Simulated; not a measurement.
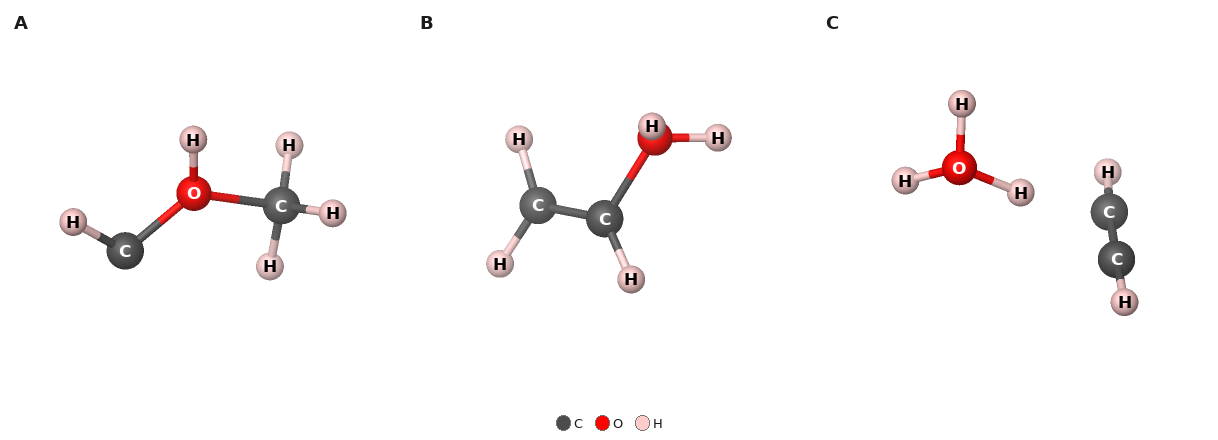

3 stationary structures of one formula. Charge +1, singlet. Geometries: PBE-D4/def2-SVP. Electronic energies: PBE-D4/def2-SVP, without zero-point energy. No frequency run is at hand to confirm each as a minimum. Each is one conformer, not always the lowest.

> Rank them by energy, lowest first.

B is lowest (Cs); C lies 90.2 kJ/mol above it (Cs), A lies 320.3 kJ/mol above it (Cs).

Timing: 3 timed runs behind this (inputs of 8 atoms) needed 5.5 to 16 s of wall time each, on 2 threads of Arm Neoverse V2. The hosts were shared, and the program was a development build.
